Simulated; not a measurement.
# Single-point calculation, with input and output: MgO

System: MgO (2 atoms in the cell).
Method: DFT, PBE, all-electron datasets made for the crystal.

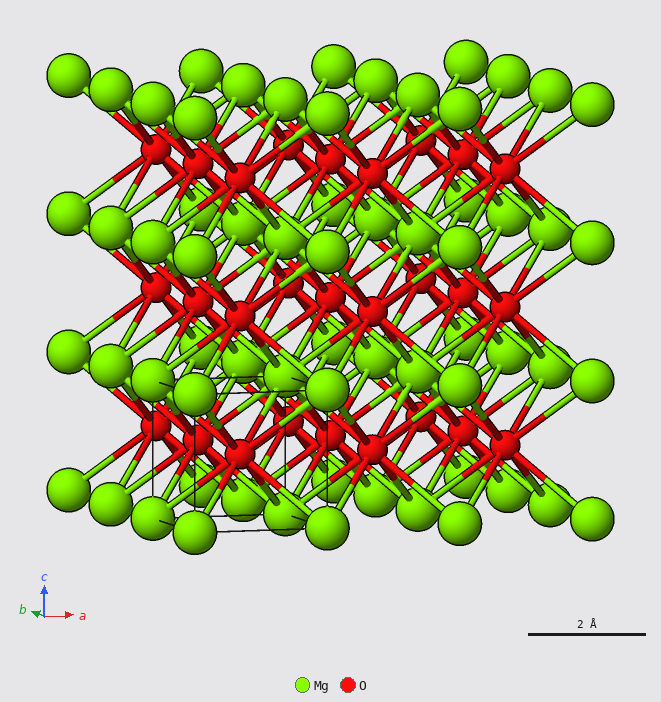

*The structure (ball-and-stick view of the cell of the calculation, repeated 3 × 3 × 3, seen slightly off an axis).*

Input file
```yaml
crystal:
  lattice:
    - [2.3839938052, 0.0, 0.0]
    - [0.0, 2.3839938052, 0.0]
    - [0.0, 0.0, 2.3839938052]
  atoms:
    - { symbol: Mg, position: [0.0, 0.0, 0.0] }
    - { symbol: O, position: [0.5, 0.5, 0.5] }
kpoints:
  mp_grid: { grid: [15, 15, 15] }
scf:
  occupations: { method: fermi_dirac, width: 0.08 }
  mixing: { algorithm: broyden, beta: 1.5, ndim: 1, preconditioner: none }
  max_iter: 100
hamiltonian:
  xc: pbe
  pseudopotentials: { kind: all_electron, datasets: crystal }
output:
  forces: true
  stress: true
  eigenvalues: true
```

Machine: 1 thread of Arm Neoverse V2, 24 GiB of memory available, shared host.

Command:
```bash
dft run input.yaml --threads 1 --pin off --max-ram 2048MiB --backend cpu --events-out ev --progress --plain --runs-dir out
```

Log
```
Error: invalid value for `scf.mixing.beta`: must be finite and in (0, 1]; got 1.5
```

Outcome

| quantity | value |
| --- | --- |
| outcome | refused by the program |
| space group (tolerance 0.01 Å) | Pm-3m (221) |

Diagnosis

A setting was made wrong on purpose: mixing far too strong (`scf.mixing`). Undamped mixing lets the charge slosh. The program refused the input: “invalid value for `scf.mixing.beta`: must be finite and in (0, 1]; got 1.5”

Timing: the run behind this (2 atoms in its input) lasted 0.03 s of wall time on one thread of Arm Neoverse V2. The machine was shared, so the time is rough. The program was a development build.
